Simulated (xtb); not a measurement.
## C$_{2}$H$_{8}$B$_{2}$: optimise+md calculation

- system: C$_{2}$H$_{8}$B$_{2}$, SMILES BB(C)C
- method: GFN2-xTB (xtb 6.7.1 later snapshot)

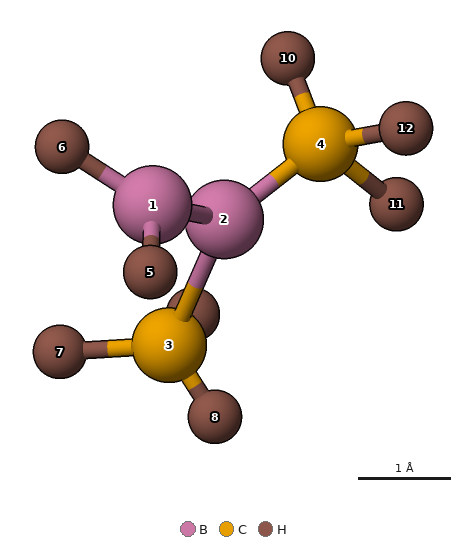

Fig. 1: The structure (ball-and-stick view, seen at a tilt; atoms are numbered from 1 in the order of the input). Bond lengths as drawn: B–B 1.61 Å, B–C 1.41 to 1.77 Å, B–H 1.18 to 1.23 Å and C–H 0.94 to 1.31 Å.

Input file (mol.json):
```
{
 "schema_name": "qcschema_molecule",
 "schema_version": 2,
 "symbols": [
  "B",
  "B",
  "C",
  "C",
  "H",
  "H",
  "H",
  "H",
  "H",
  "H",
  "H",
  "H"
 ],
 "geometry": [
  -1.93657055,
  2.68045179,
  -0.45549014,
  -0.14821311,
  0.21428738,
  -0.3823634,
  0.92459008,
  -0.42001998,
  2.71779088,
  0.54271234,
  -1.25227993,
  -2.5033939,
  -1.43483125,
  4.90342922,
  -0.03321005,
  -4.13972665,
  2.50032876,
  -0.12361265,
  -0.61403249,
  -0.71431081,
  4.4445338,
  2.6072797,
  -0.13306507,
  3.19690638,
  1.31565378,
  -2.84401892,
  2.68106217,
  -0.9670012,
  -2.43287121,
  -3.10331013,
  2.7811175,
  -2.27683274,
  -2.19822014,
  1.46100396,
  -0.30353537,
  -4.27121946
 ],
 "molecular_charge": 0,
 "molecular_multiplicity": 1
}
```

File detailed.inp:
```
$md
   temp=700
   time=0.5
   step=2
   dump=24
   hmass=4
   shake=0
$end
```

Machine: 1 thread of Arm Neoverse V2, 24 GiB of memory available, shared host.

Launch command:
```bash
xtb mol.json --input detailed.inp --omd -P 1 | tee out.txt
```

The program's output:
```
* xtb version 6.7.1
########################################################################
[ERROR] Program stopped due to fatal error
-2- reading geometry input 'mol.json' failed
-1- JSON support not enabled
########################################################################
```

Standard error:
```
ERROR STOP
Error termination. Backtrace:
abnormal termination of xtb
```

What the run reported:

- outcome: refused by the program

What went wrong:

The program refused the input.

Run time: the xtb run behind this (12 atoms in its input) lasted 0.02 s of wall time on one thread of Arm Neoverse V2. The machine was shared with other jobs, which can slow a run.
